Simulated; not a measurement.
System: Ga2NO2 (slab).

```yaml
crystal:
  lattice:
    - [3.08319, 0.00000, 0.00000]
    - [-1.54160, 2.67012, 0.00000]
    - [0.00000, 0.00000, 20.97067]
  atoms:
    - { symbol: Ga, position: [0.00000, 0.00000, 0.34483] }
    - { symbol: Ga, position: [0.00000, 0.00000, 0.22600] }
    - { symbol: O, position: [0.33333, 0.66667, 0.38009] }
    - { symbol: O, position: [0.33333, 0.66667, 0.19074] }
    - { symbol: N, position: [0.88889, 0.11111, 0.52934] }
```

A point of a scan over the structure, not its minimum; PAW files of the earlier set (soft_1); spin-polarised.

These are results of DFT PBE+D3(BJ), scalar-relativistic, plane waves, PAW, not measurements.

### Predict the valence pseudo-density, electron localisation function and spin density between the atoms.

Ga–O (1.93 Å): ρ at the midpoint is about 0.69 e/Å³; the ELF peaks at about 0.80 in the valence shell of O, 0.6 Å from its nucleus, and is about 0.35 at the midpoint.
Ga–Ga (2.49 Å): the density is about 0.46 e/Å³ at the midpoint; the ELF peaks at about 0.75 between the atoms (localised, covalent bonding).
The spin density sits on N: +2.8 μB in one cell of 5 atoms: a single local moment. The cell of the calculation (5 atoms) carries 3.0 μB of net spin moment.

### Metal or insulator at this level of theory?

It is gapped, with a Kohn–Sham gap of 1.6 eV on the k-point mesh, an upper bound to the gap of this method.

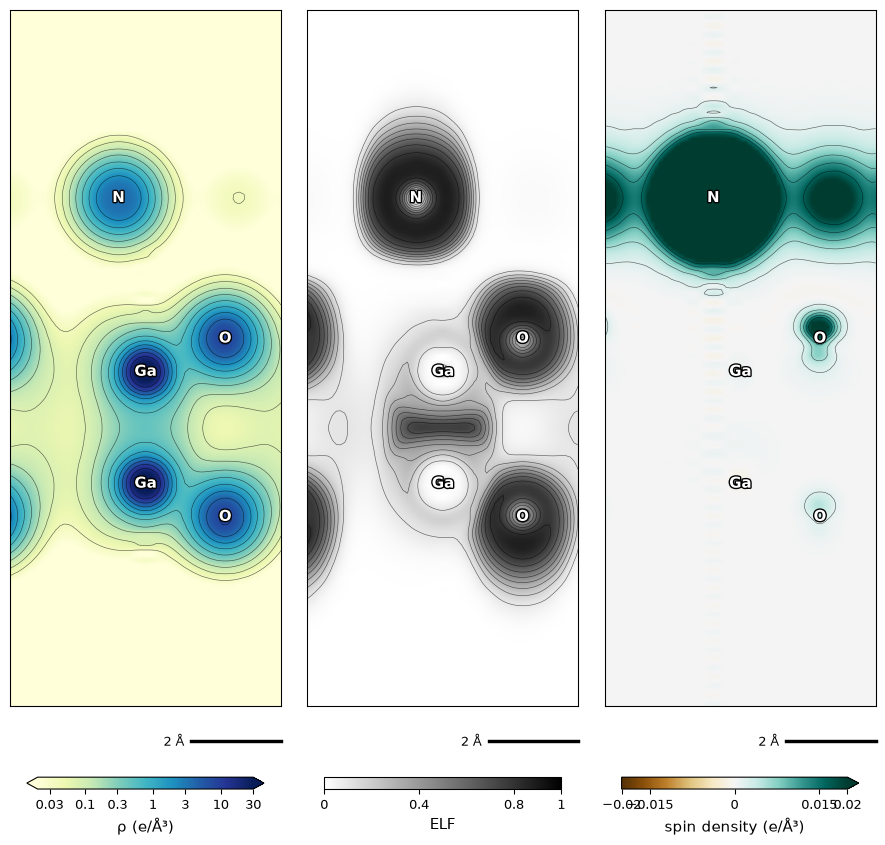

Computed valence pseudo-density, electron localisation function and spin density on the (110) plane of the calculation cell, a cut from vacuum to vacuum, in this order. 

In a PAW calculation such maps are meaningful between the atoms, not at the nuclei.

The PBE+D3(BJ) single point behind this (5 atoms in its input) took 32 s on one thread of Arm Neoverse V1, with a peak memory of 0.47 GiB. Launch command: `dft run input.yaml --threads 1 --pin off --max-ram 3072MiB --backend cpu --events-out ev --progress --plain --runs-dir out`. The host was shared, and the program was a development build.
